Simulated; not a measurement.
**Run report: Ir$_{3}$Ru$_{2}$, single-point calculation**

- system: Ir$_{3}$Ru$_{2}$ (10 atoms in the cell)
- method: DFT PBE, scalar-relativistic, plane waves, PAW, no spin polarisation

The structure was made by a generator, so it may or may not be a known phase. Figures and captions count atoms from 1; the log counts them from 0 in places.

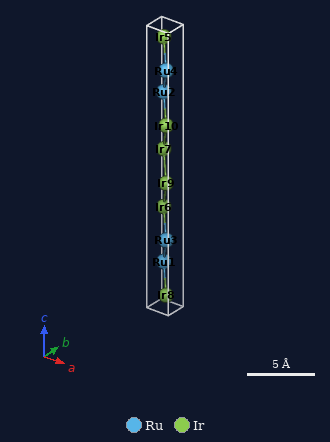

**Figure 1.** The input geometry (ball-and-stick view of the cell of the calculation, seen slightly off an axis; atoms are numbered from 1 in the order of the input). An atom can appear more than once, as a periodic image.

**Key numbers**

| quantity | value |
| --- | --- |
| outcome | converged |
| space group (tolerance 0.01 Å) | P-3m1 (164) |
| electrons treated | 166 |
| free energy | −95126.2464 eV |
| Fermi energy | 24.323 eV |
| gap on the k-point mesh | none (metallic) |
| pressure | 0.82 GPa |
| largest force (length of the vector) | 0.056 eV/Å |
| hardware | 4 threads of Intel Xeon (Granite Rapids), 160 GiB of memory available, shared host |
| wall time | 1.1 s (CPU time 3.8 s) |
| peak memory | 0.66 GiB |

Spin–orbit coupling is left out, which matters for Ir.

**The input**
```yaml
crystal:
  lattice:
    - [2.7393231, 0.0, 0.0]
    - [-1.3696615, 2.3723234, 0.0]
    - [0.0, 0.0, 21.8989876]
  atoms:
    - { symbol: Ru, position: [0.3333333, 0.6666667, 0.15144] }
    - { symbol: Ru, position: [0.3333333, 0.6666667, 0.752963] }
    - { symbol: Ru, position: [0.6666667, 0.3333333, 0.247037] }
    - { symbol: Ru, position: [0.6666667, 0.3333333, 0.84856] }
    - { symbol: Ir, position: [0.3333333, 0.6666667, 0.948054] }
    - { symbol: Ir, position: [0.3333333, 0.6666667, 0.34619] }
    - { symbol: Ir, position: [0.3333333, 0.6666667, 0.551007] }
    - { symbol: Ir, position: [0.6666667, 0.3333333, 0.051946] }
    - { symbol: Ir, position: [0.6666667, 0.3333333, 0.448993] }
    - { symbol: Ir, position: [0.6666667, 0.3333333, 0.65381] }
basis:
  ecutwfc: 420
kpoints:
  mp_grid: { grid: [6, 6, 1] }
hamiltonian:
  xc: pbe
scf:
  occupations: { method: gaussian, width: 0.1 }
  lower_state_search: "off"
output:
  forces: true
  stress: true
  eigenvalues: true
```

Launched with:
```bash
dft run input.yaml --threads 4 --pin off --max-ram 8192MiB --backend cpu --events-out ev --progress --plain --runs-dir out
```

**The program's output**
```
Engine: dft, x86_64-unknown-linux-gnu
Pseudopotentials: kind: paw
Pseudopotential: Ru, paw, valence charge 16, recommended cutoff 420 eV (normal), Ru.paw
Pseudopotential: Ir, paw, valence charge 17, recommended cutoff 420 eV (normal), Ir.paw
Functional definition: PBE
  parameter kappa = 0.804
  parameter beta = 0.06672455060314922
  exchange = pbe_x(kappa = kappa, mu = beta*pi^2/3)
  correlation = pbe_c(beta = beta)
Crystal: 10 atoms, lattice volume = 142.312 Å³
Basis set: ecut = 420 eV, 2791 PW (Γ), exchange–correlation on 40×40×300 points (8 copies of the dense FFT grid, shifted against one another)
Bands: 100, of which v1, the nominal top of the filled ones, is band 83 counted from 1 (82 counted from 0)
Symmetry: 12 space group operations
Space group: P-3m1 (ITA 164), of the structure as read, at distance tolerance 5.2e-5 Å
k-points: 7 of 36
Non-local potential: Ru, projectors of the file, l = 0: 3, l = 1: 2, l = 2: 2, l = 3: 1
Non-local potential: Ir, projectors of the file, l = 0: 3, l = 1: 2, l = 2: 2, l = 3: 1
PAW form: soft (Blöchl's): semilocal exchange-correlation on the pseudo side does not see the compensation charge
PAW one-centre angular grid: Ru, 590 points (default); XC on 64 Gauss nodes
PAW one-centre angular grid: Ir, 590 points (default); XC on 64 Gauss nodes
Initial density: superposition of atomic densities (neutral atoms: chi_scale 0, normalization atom), corrected by the library's trained network
Initial wavefunctions: pseudopotential atomic-orbital guess
Functional: x = pbe(κ = 0.804, μ = 0.2195149727645171), c = pbe(β = 0.06672455060314922)
SCF iter   1: F=—  HF=-95126.243023 eV  |F-HF|=—  |Δ(HF+E_count)|=         —  Δρ=1.25e-2  dr2=2.45e-1  ethr=1.77e-3  ⟨swp⟩=5.4  Hψ=2185  notcnv=0  defer=4
preconditioner: auto → Resta (q_TF=auto, 2.799 Å⁻¹)  ε∞=24.2  [insulator: Δε(μ)=0.142 eV  Ē_g=5.991 eV  σ=0.100 eV  W_gap=0.61  n_scr=60 (ndim 8)  ℏωp=28.9 eV  f_vac=0.000  D(μ)=9.11/eV (n_scr^D=112)  ε∞_Penn≈24.2]
SCF iter   2: F=—  HF=-95126.243691 eV  |F-HF|=—  |Δ(HF+E_count)|=   6.68e-4  Δρ=6.25e-3  dr2=4.75e-2  ethr=1.47e-4  ⟨swp⟩=1.0  Hψ=805  notcnv=0  defer=4
SCF iter   3: F=—  HF=-95126.246050 eV  |F-HF|=—  |Δ(HF+E_count)|=   2.36e-3  Δρ=9.43e-4  dr2=4.92e-4  ethr=2.86e-5  ⟨swp⟩=1.6  Hψ=822  notcnv=0  defer=4
SCF iter   4: F=—  HF=-95126.246325 eV  |F-HF|=—  |Δ(HF+E_count)|=   2.75e-4  Δρ=1.33e-4  dr2=4.45e-5  ethr=2.96e-7  ⟨swp⟩=2.0  Hψ=1137  notcnv=0  defer=4
SCF iter   5: F=—  HF=-95126.246353 eV  |F-HF|=—  |Δ(HF+E_count)|=   2.72e-5  Δρ=3.65e-5  dr2=1.64e-6  ethr=2.68e-8  ⟨swp⟩=1.0  Hψ=673  notcnv=0  defer=4
SCF iter   6: F=-95126.246353 eV  HF=-95126.246353 eV  |F-HF|=1.56e-8  |Δ(HF+E_count)|=   2.49e-8  Δρ=7.47e-6  dr2=6.33e-8  ethr=6.02e-11  ⟨swp⟩=7.9  Hψ=2772  notcnv=0
SCF 1 converged in 6 iterations: F = -95126.246353 eV  dr2 = 6.33e-8
  greatest PAW one-centre occupation: 1.000 electrons in one spin orbital (limit 2), on the Ir atom at site 9 (counted from 0), in its partial waves of l = 0
SCF converged after 6 iterations
Free energy (F): -95126.246353 eV
Harris-Foulkes:  -95126.246353 eV  (|F-HF|=1.56e-8)
Internal energy: -95126.199472 eV  (E = F + TS)
E sigma→0 (E₀):  -95126.222913 eV
Entropy (-TS):   -0.046880 eV (-4.688 meV/atom)
Fermi energy:    24.323111 eV
--- Per-component energies (eV) ---
  E_band       = -804.765699
  E_kinetic    = 5789.864128
  E_local      = -11673.860010  (includes V_loc(G=0)·N_el)
  E_nonlocal   = 1807.781410
  E_hartree    = 4152.151725
  E_xc         = -2368.778145
  E_vxc        = -2755.869963  (∫ρ·V_xc dr)
  E_paw        = -69182.798645  (= ΣΔE_a)
  E_vpaw       = -2276.984213  (= ΣTr[D̂ρ^β])
  E_aug_tail   = -0.000365  (compensation charges beyond the density's cutoff)
  E_ewald      = -23650.559572
  E_smearing   = -0.046880  (= −TS)
  E_closure    = 0.000000  (closes the sum)
  Σ components = -95126.246353   (vs F -95126.246353, Δ=0.00e0)
--- Forces (eV/Å), atoms counted from 1 ---
  atom   1  Ru     0.00000000     0.00000000    -0.00714588
  atom   2  Ru     0.00000000    -0.00000000    -0.05560560
  atom   3  Ru    -0.00000000     0.00000000     0.05560560
  atom   4  Ru    -0.00000000     0.00000000     0.00714588
  atom   5  Ir     0.00000000     0.00000000     0.04740019
  atom   6  Ir     0.00000000    -0.00000000     0.02641301
  atom   7  Ir     0.00000000     0.00000000     0.00062084
  atom   8  Ir    -0.00000000    -0.00000000    -0.04740019
  atom   9  Ir    -0.00000000    -0.00000000    -0.00062084
  atom  10  Ir    -0.00000000     0.00000000    -0.02641301
  max |Σ_I F_I| component: 3.70e-17 eV/Å
--- Stress (GPa, compression-positive) ---
        3.669296       0.000000      -0.000000
        0.000000       3.669296       0.000000
       -0.000000       0.000000      -4.873071
  P = ⅓ Tr σ = 0.8218 GPa (8.218 kbar)
--- Band table (eV; the first three rows and the last of 7) ---
  k-point 0: bands = ["-68.4241", "-68.4121", "-68.3953", "-68.3779", "-68.3249", "-68.3000", "-49.0133", "-49.0133", "-48.8953", "-48.8953", "-25.6466", "-25.4839", "-25.4325", "-25.2750", "-25.1104", "-25.0764", "-25.0063", "-25.0063", "-24.9774", "-24.9774", "-24.9482", "-24.9482", "-24.9255", "-24.9255", "-24.9029", "-24.9029", "-24.8591", "-24.8591", "-19.3123", "-19.3119", "-18.7040", "-18.7036", "-18.6002", "-18.6002", "-18.6002", "-18.6002", "-18.4977", "-18.4977", "-18.4977", "-18.4977", "13.8534", "14.4452", "14.8003", "15.9064", "16.0688", "16.4766", "17.3208", "17.3845", "17.9361", "17.9725", "20.2803", "20.3211", "20.4907", "20.6551", "20.6551", "20.6750", "20.6750", "20.7600", "20.7600", "20.8811", "20.8811", "20.8920", "20.9790", "20.9790", "21.0800", "21.1181", "21.1181", "21.3534", "21.3534", "21.3839", "21.3839", "21.4910", "21.6471", "21.7941", "21.7941", "21.8947", "21.8947", "22.3188", "22.3188", "22.7865", "22.8514", "22.8514", "22.8532", "22.8532", "23.3715", "23.7907", "23.7907", "23.7939", "23.7939", "24.5148", "24.5240", "24.5240", "24.5805", "24.5805", "24.7997", "24.7997", "25.0750", "25.0750", "25.0964", "25.0964"]
  k-point 1: bands = ["-68.4118", "-68.4015", "-68.3866", "-68.3709", "-68.3138", "-68.2919", "-48.9841", "-48.9841", "-48.8793", "-48.8793", "-25.5986", "-25.4663", "-25.3989", "-25.2958", "-25.1423", "-25.1333", "-25.1305", "-25.0950", "-25.0555", "-25.0476", "-25.0388", "-25.0198", "-25.0138", "-24.9945", "-24.9791", "-24.9515", "-24.9409", "-24.8886", "-19.2694", "-19.2692", "-18.8351", "-18.8349", "-18.6615", "-18.6613", "-18.6493", "-18.6493", "-18.6373", "-18.6372", "-18.5276", "-18.5276", "14.8428", "15.4159", "15.7350", "16.8108", "16.9718", "17.3551", "18.0720", "18.1510", "18.5782", "18.6369", "19.5687", "19.6108", "19.9071", "20.0366", "20.0709", "20.1468", "20.1690", "20.3184", "20.4207", "20.6338", "20.7092", "20.7423", "20.9705", "21.0732", "21.2322", "21.2926", "21.3242", "21.4117", "21.4544", "21.5408", "21.6388", "21.6797", "21.7312", "21.8083", "21.9749", "21.9859", "22.0612", "22.1106", "22.2061", "22.3789", "22.4893", "22.5586", "22.6969", "22.7931", "22.9536", "23.0496", "23.6839", "23.6909", "24.0641", "24.0851", "24.5553", "24.5840", "24.9698", "25.2823", "25.3323", "25.4363", "25.4576", "27.1132", "27.2031", "28.6661"]
  k-point 2: bands = ["-68.3857", "-68.3798", "-68.3697", "-68.3586", "-68.2907", "-68.2764", "-48.9217", "-48.9217", "-48.8509", "-48.8509", "-25.5214", "-25.5079", "-25.4319", "-25.3982", "-25.3684", "-25.3381", "-25.3377", "-25.2766", "-25.2161", "-25.1772", "-25.1266", "-25.1126", "-25.0941", "-25.0852", "-25.0416", "-25.0146", "-25.0060", "-24.9488", "-19.2308", "-19.2308", "-19.1452", "-19.1451", "-18.8872", "-18.8872", "-18.7428", "-18.7428", "-18.7021", "-18.7021", "-18.5905", "-18.5905", "16.6269", "16.9367", "16.9896", "17.4512", "17.6260", "17.6820", "18.0888", "18.2529", "18.3092", "18.4946", "18.8241", "18.9303", "19.0328", "19.2961", "19.4141", "19.7164", "19.7719", "19.8947", "20.0711", "20.4866", "20.9433", "20.9687", "21.2593", "21.2970", "21.3097", "21.3593", "21.6256", "21.7734", "21.8311", "22.0126", "22.0204", "22.3831", "22.4828", "22.5805", "22.7222", "23.0241", "23.0399", "23.8658", "23.8966", "23.9343", "23.9792", "24.0764", "24.1350", "24.2540", "24.3182", "24.4072", "24.4482", "24.4842", "24.8721", "24.8725", "24.8917", "24.9519", "25.2516", "25.4973", "25.6370", "26.6775", "26.7800", "29.1866", "29.6571", "32.0559"]
  k-point 6: bands = ["-68.3618", "-68.3618", "-68.3561", "-68.3561", "-68.2690", "-68.2690", "-48.8639", "-48.8639", "-48.8401", "-48.8401", "-25.4811", "-25.4811", "-25.4312", "-25.3864", "-25.3864", "-25.3756", "-25.3258", "-25.3258", "-25.3155", "-25.3096", "-25.2650", "-25.2569", "-25.2569", "-25.2183", "-25.1484", "-25.1484", "-25.1273", "-25.1273", "-19.1560", "-19.1560", "-19.1527", "-19.1527", "-19.1096", "-19.1096", "-18.8999", "-18.8999", "-18.7704", "-18.7704", "-18.7536", "-18.7536", "18.0348", "18.3706", "18.4685", "18.4972", "18.4972", "18.8128", "18.8128", "18.8668", "18.8668", "19.1312", "19.1423", "19.2311", "19.2311", "19.3136", "19.3136", "19.5465", "19.6728", "19.7577", "20.0905", "20.1338", "20.3878", "20.3878", "20.7964", "20.7964", "20.8406", "20.8406", "21.0268", "21.0268", "21.0393", "21.0393", "22.0435", "22.1240", "22.1966", "22.6623", "22.7735", "22.9525", "23.0389", "23.9514", "24.4874", "24.5185", "24.5185", "24.7367", "24.7367", "24.7518", "24.7518", "25.0944", "25.0944", "25.1210", "25.1210", "25.1668", "29.2173", "29.2173", "29.7135", "29.7135", "30.1907", "30.1907", "30.5896", "31.4887", "31.4887", "31.5314"]
```
